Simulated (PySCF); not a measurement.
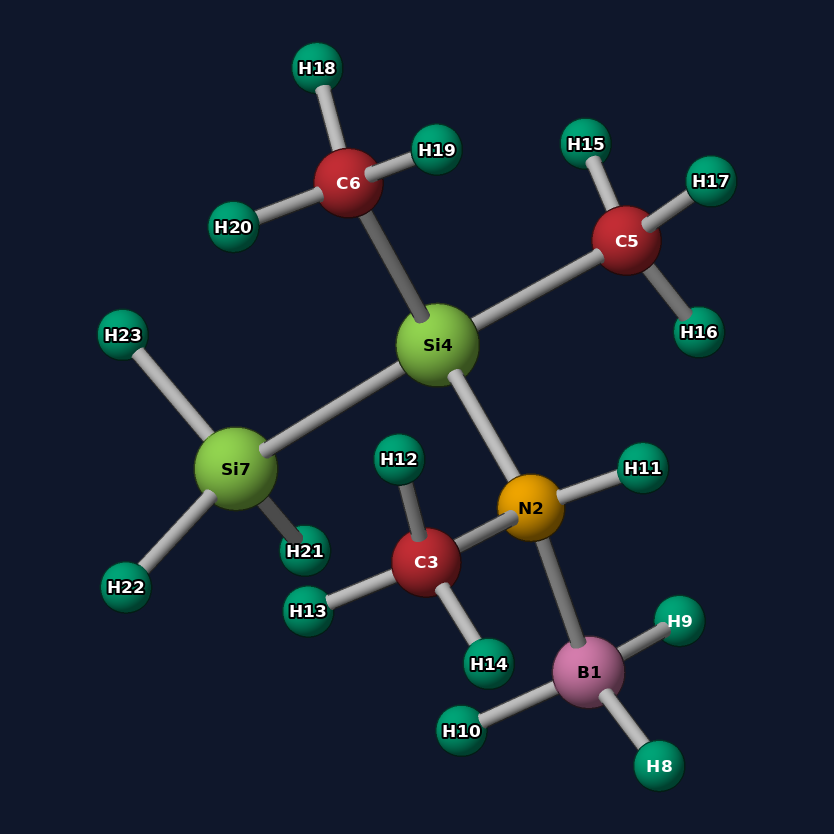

The questions are on isotropic NMR shieldings of the C atoms. The geometry was computed by an optimisation with GFN2-xTB. No frequency run is at hand to confirm it as a minimum. Level of theory: GIAO PBE0/pcSseg-1 NMR shielding, non-relativistic, gas phase (PySCF 2.14.0).

List the isotropic NMR shieldings of the C atoms.

```
atom  σ (ppm)
  C3    148.9
  C5    185.2
  C6    184.9
```

The geometry is semi-empirical. Around B, Si such bond lengths and angles can be off by a tenth of an ångström or more and by several degrees, and values that hang on the shape move with them.

Timing: the PBE0/pcSseg-1 NMR shielding run behind this (23 atoms in its input) took 48 s (wall time) on one thread of Arm Neoverse V2, with a peak memory of 1 GiB. The host was shared with other jobs.
